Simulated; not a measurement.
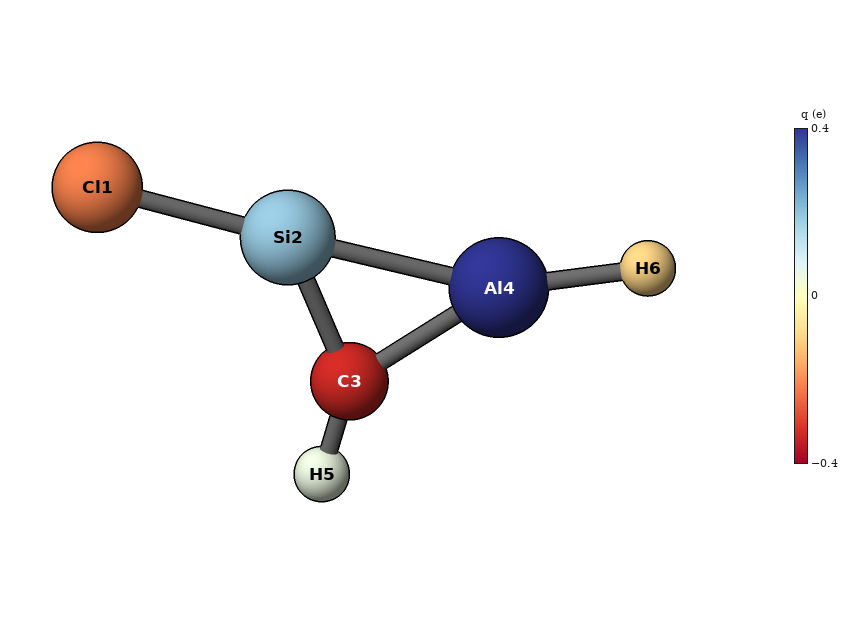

Atoms are coloured by their Mulliken charges. Computed geometry: PBE-D4/def2-SVP optimisation. No frequency run is at hand to confirm it as a minimum. Method: RKS PBE-D4/def2-SVP.

Question: Which atom carries the highest charge (most positive or least negative)?

Answer: Al4 (0.40 e).

Question: And the lowest?

Answer: C3 (−0.33 e).

List the Mulliken charges.

```json
{"atom": "Cl1", "value (e)": "−0.21"}
{"atom": "Si2", "value (e)": "0.19"}
{"atom": "C3", "value (e)": "−0.33"}
{"atom": "Al4", "value (e)": "0.40"}
{"atom": "H5", "value (e)": "0.05"}
{"atom": "H6", "value (e)": "−0.09"}
```

Mulliken values depend strongly on the basis set and can even reverse the polarity of a bond.

The run behind this (6 atoms in its input) took 8.5 s of wall time on 2 threads of Intel Xeon Platinum 8375C. The host was shared with other jobs. The program was a development build.
